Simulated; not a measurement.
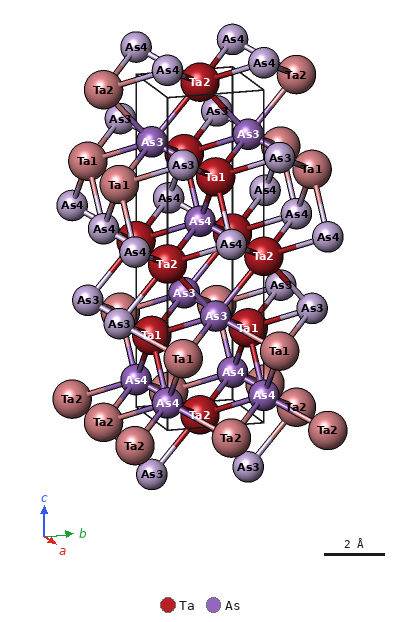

**Figure 1.** The structure (ball-and-stick view of the cell 2 times as large as that of the calculation, set on its symmetry axes, seen slightly off an axis; neighbours outside the cell are drawn fainter; atoms are numbered from 1 in the order of the input). Near neighbours in the crystal (not all of them lie inside the picture): Ta has 6 As at 2.58 to 2.59 Å; As has 6 Ta at 2.58 to 2.59 Å.

# TaAs: single-point calculation

TaAs (4 atoms in the cell), computed with DFT, LDA, PAW with the program's default frozen-core files, scalar-relativistic, no spin polarisation.

It belongs to a series of runs on one base structure; here: PAW files. Figures and captions count atoms from 1; the log counts them from 0 in places.

## Log
```
basis.fft_grid_basis auto: the FFT boxes are laid along the combinations [[1, 0, 1], [0, 1, 1], [0, 0, 1]] of the cell's own vectors, 3.405, 3.405 and 6.238 Å long. The dense box has 24×24×45 points. Along the cell's own vectors, as sized, it would have 45×45×45, 3.52 times as many. Of the 8 symmetry operations that the crystal satisfies within crystal.symmetry.tolerance (time reversal apart; of a slab, those that keep its plane) the dense box along the cell's own vectors carries 8, and the one as laid loses 6 of those. basis.fft_grid_basis: typed keeps the cell's own vectors: state it where this run's energies or levels are differenced outside the engine with another run's, or held beside a run that keeps those vectors.
Engine: dft, x86_64-unknown-linux-gnu
Pseudopotentials: kind: paw
Pseudopotential: Ta, paw, valence charge 13, recommended cutoff 420 eV (normal), Ta.paw
Pseudopotential: As, paw, valence charge 15, recommended cutoff 420 eV (normal), As.paw
Functional definition: SPW92
  exchange = slater_x
  correlation = pw_c
Crystal: 4 atoms, lattice volume = 66.728 Å³
Basis set: ecut = 420 eV, 1307 PW (Γ), FFT grids on a1+a3, a2+a3, a3
Bands: 34, of which v1, the nominal top of the filled ones, is band 28 counted from 1 (27 counted from 0)
Symmetry: 8 space group operations
Space group: I41md (ITA 109), of the structure as read, at distance tolerance 4.1e-5 Å
k-points: 288 of 3375 (time reversal used)
Non-local potential: Ta, projectors of the file, l = 0: 3, l = 1: 2, l = 2: 2, l = 3: 1
Non-local potential: As, projectors of the file, l = 0: 2, l = 1: 2, l = 2: 3, l = 3: 1
PAW form: soft (Blöchl's): semilocal exchange-correlation on the pseudo side does not see the compensation charge
PAW frozen core: Ta, regenerated for the run's functional, and the local potential with it (the file was generated under x = pbe(κ = 0.804, μ = 0.2195149727645171), c = pbe(β = 0.06672455060314922))
PAW frozen core: As, regenerated for the run's functional, and the local potential with it (the file was generated under x = pbe(κ = 0.804, μ = 0.2195149727645171), c = pbe(β = 0.06672455060314922))
PAW one-centre angular grid: Ta, 590 points (default); XC on 64 Gauss nodes
PAW one-centre angular grid: As, 590 points (default); XC on 64 Gauss nodes
Initial density: superposition of atomic densities (neutral atoms: chi_scale 0, normalization atom), corrected by the library's trained network
Initial wavefunctions: pseudopotential atomic-orbital guess
Functional: x = slater, c = lda
SCF iter   1: F=—  HF=-28915.109776 eV  |F-HF|=—  |Δ(HF+E_count)|=         —  Δρ=9.08e-3  dr2=3.66e-2  ethr=1.77e-3  ⟨swp⟩=5.9  Hψ=39401  notcnv=0
preconditioner: auto → Kerker (q_TF=auto, 2.650 Å⁻¹)  [metal: Δε(μ)=0.031 eV  Ē_g=7.744 eV  σ=0.050 eV  W_gap=0.15  n_scr=24 (ndim 8)  ℏωp=20.3 eV  f_vac=0.000  D(μ)=0.38/eV (n_scr^D=0)]
SCF iter   2: F=—  HF=-28915.102524 eV  |F-HF|=—  |Δ(HF+E_count)|=   7.25e-3  Δρ=5.09e-3  dr2=1.15e-2  ethr=6.53e-5  ⟨swp⟩=1.0  Hψ=12096  notcnv=0
SCF iter   3: F=—  HF=-28915.099544 eV  |F-HF|=—  |Δ(HF+E_count)|=   2.98e-3  Δρ=8.11e-4  dr2=4.69e-4  ethr=2.05e-5  ⟨swp⟩=2.0  Hψ=12115  notcnv=0
SCF iter   4: F=—  HF=-28915.099404 eV  |F-HF|=—  |Δ(HF+E_count)|=   1.40e-4  Δρ=1.88e-4  dr2=3.86e-5  ethr=8.38e-7  ⟨swp⟩=2.0  Hψ=17043  notcnv=0
SCF iter   5: F=—  HF=-28915.099330 eV  |F-HF|=—  |Δ(HF+E_count)|=   7.46e-5  Δρ=1.13e-4  dr2=7.09e-6  ethr=6.90e-8  ⟨swp⟩=2.0  Hψ=17044  notcnv=0
SCF iter   6: F=—  HF=-28915.099329 eV  |F-HF|=—  |Δ(HF+E_count)|=   4.35e-7  Δρ=2.56e-5  dr2=4.80e-7  ethr=1.27e-8  ⟨swp⟩=2.2  Hψ=11481  notcnv=0
SCF iter   7: F=-28915.099329 eV  HF=-28915.099329 eV  |F-HF|=1.29e-8  |Δ(HF+E_count)|=   7.13e-8  Δρ=5.36e-6  dr2=2.09e-8  ethr=1.79e-10  ⟨swp⟩=6.9  Hψ=37806  notcnv=0
SCF 1 converged in 7 iterations: F = -28915.099329 eV  dr2 = 2.09e-8
  greatest PAW one-centre occupation: 1.000 electrons in one spin orbital (limit 2), on the Ta atom at site 1 (counted from 0), in its partial waves of l = 0
SCF converged after 7 iterations
Free energy (F): -28915.099329 eV
Harris-Foulkes:  -28915.099329 eV  (|F-HF|=1.29e-8)
Internal energy: -28915.096010 eV  (E = F + TS)
E sigma→0 (E₀):  -28915.097670 eV
Entropy (-TS):   -0.003319 eV (-0.830 meV/atom)
Fermi energy:    17.519635 eV
--- Per-component energies (eV) ---
  E_band       = -526.703074
  E_kinetic    = 950.031330
  E_local      = -3949.857996  (includes V_loc(G=0)·N_el)
  E_nonlocal   = -1288.196794
  E_hartree    = 2061.152841
  E_xc         = -596.759689
  E_vxc        = -574.132166  (∫ρ·V_xc dr)
  E_paw        = -19808.015905  (= ΣΔE_a)
  E_vpaw       = 213.143110  (= ΣTr[D̂ρ^β])
  E_aug_tail   = 0.000281  (compensation charges beyond the density's cutoff)
  E_ewald      = -6288.118344
  E_core_change = 4.668266  (= ΣΔE_core)
  E_smearing   = -0.003319  (= −TS)
  E_closure    = 0.000000  (closes the sum)
  Σ components = -28915.099329   (vs F -28915.099329, Δ=0.00e0)
--- Forces (eV/Å), atoms counted from 1 ---
  atom   1  Ta     0.00000000     0.00000000     0.00171664
  atom   2  Ta    -0.00000000    -0.00000000     0.00171664
  atom   3  As     0.00000000    -0.00000000    -0.00172001
  atom   4  As    -0.00000000     0.00000000    -0.00172001
  max |Σ_I F_I| component: 6.74e-6 eV/Å
--- Stress (GPa, compression-positive) ---
       -0.012793       0.000000      -0.000000
        0.000000      -0.012793      -0.000000
       -0.000000      -0.000000      -0.002336
  P = ⅓ Tr σ = -0.0093 GPa (-0.093 kbar)
--- Band table (eV; the first three rows and the last of 288) ---
  k-point 0: bands = ["-50.6302", "-50.6168", "-18.3162", "-18.3162", "-18.2820", "-18.2804", "-18.2679", "-18.2657", "-18.2630", "-18.2630", "-18.2630", "-18.2514", "-17.2746", "-17.1842", "-17.1842", "-17.0440", "-17.0440", "-16.9752", "3.2591", "5.9264", "10.4162", "14.3089", "14.9945", "14.9945", "15.0906", "15.5215", "15.8696", "15.8696", "18.4465", "19.1648", "20.0096", "20.7618", "20.7618", "21.1039"]
  k-point 1: bands = ["-50.6295", "-50.6165", "-18.3181", "-18.3174", "-18.2812", "-18.2788", "-18.2727", "-18.2700", "-18.2630", "-18.2628", "-18.2574", "-18.2513", "-17.2700", "-17.1915", "-17.1900", "-17.0524", "-17.0476", "-16.9746", "3.3846", "5.9748", "10.4873", "14.0372", "14.8196", "14.9330", "14.9702", "15.3570", "15.9125", "16.0795", "18.2330", "18.8969", "20.1274", "20.4903", "20.8241", "21.3254"]
  k-point 2: bands = ["-50.6278", "-50.6156", "-18.3235", "-18.3179", "-18.2840", "-18.2792", "-18.2759", "-18.2749", "-18.2619", "-18.2613", "-18.2529", "-18.2508", "-17.2583", "-17.2091", "-17.2065", "-17.0749", "-17.0583", "-16.9738", "3.7441", "6.0942", "10.7302", "13.4303", "14.2258", "14.3238", "14.5572", "15.5916", "16.2773", "16.4239", "17.8717", "18.2473", "20.0756", "20.4179", "21.0444", "21.3578"]
  k-point 287: bands = ["-50.6233", "-50.6232", "-18.3235", "-18.3233", "-18.2772", "-18.2764", "-18.2699", "-18.2675", "-18.2621", "-18.2609", "-18.2541", "-18.2535", "-17.2119", "-17.1980", "-17.1251", "-17.1241", "-17.0359", "-17.0271", "4.3662", "4.3781", "12.8757", "12.9282", "14.2085", "14.4778", "14.5622", "14.9202", "16.4056", "16.7271", "18.5970", "19.0812", "19.7654", "19.9700", "20.8179", "20.9494"]
--- Löwdin populations: 4 sites ---
  site symbol       q [e]
     0     Ta     12.7622
     1     Ta     12.7622
     2     As     15.1173
     3     As     15.1173
  spilling = 0.004302 (of n_electrons = 56.000000)
```

## File populations.tsv
```
# site	symbol	l	j	q
# orbitals = lowdin
# n_electrons = 56.000000
# spilling = 0.004302
0	Ta	0_5S	-	1.958401
0	Ta	0_6S	-	0.579599
0	Ta	1_5P	-	5.985947
0	Ta	2_5D	-	4.238281
1	Ta	0_5S	-	1.958401
1	Ta	0_6S	-	0.579599
1	Ta	1_5P	-	5.985947
1	Ta	2_5D	-	4.238281
2	As	0_4S	-	1.496291
2	As	1_4P	-	3.625344
2	As	2_3D	-	9.995689
3	As	0_4S	-	1.496291
3	As	1_4P	-	3.625344
3	As	2_3D	-	9.995689
```

This output came from the following input.

## Input
```yaml
crystal:
  lattice:
    - [-1.7026417874, 1.7026417874, 5.7544299569]
    - [1.7026417874, -1.7026417874, 5.7544299569]
    - [1.7026417874, 1.7026417874, -5.7544299569]
  atoms:
    - { symbol: Ta, position: [0.2503089477, 0.7503089477, 0.5] }
    - { symbol: Ta, position: [0.5003089477, 0.5003089477, 0.0] }
    - { symbol: As, position: [0.8322904723, 0.3322904723, 0.5] }
    - { symbol: As, position: [0.0822904723, 0.0822904723, 0.0] }
kpoints:
  mp_grid: { grid: [15, 15, 15] }
scf:
  occupations: { method: fermi_dirac, width: 0.05 }
hamiltonian:
  xc: lda
  pseudopotentials: { kind: paw }
output:
  forces: true
  stress: true
  eigenvalues: true
  populations: true
```

Run as:
```bash
dft run input.yaml --threads 1 --pin off --max-ram 3072MiB --backend cpu --events-out ev --progress --plain --runs-dir out
```

## Key numbers

| quantity | value |
| --- | --- |
| outcome | converged |
| space group (tolerance 0.01 Å) | I4₁md (109) |
| electrons treated | 56 |
| free energy | −28915.0993 eV |
| Fermi energy | 17.520 eV |
| pressure | −0.01 GPa |
| largest force (length of the vector) | 0.002 eV/Å |
| hardware | 1 thread of Intel Xeon (Granite Rapids), 64 GiB of memory available, shared host |
| wall time | 30 s |
| peak memory | 0.74 GiB |

## Notes

Spin–orbit coupling is left out, which matters for Ta.
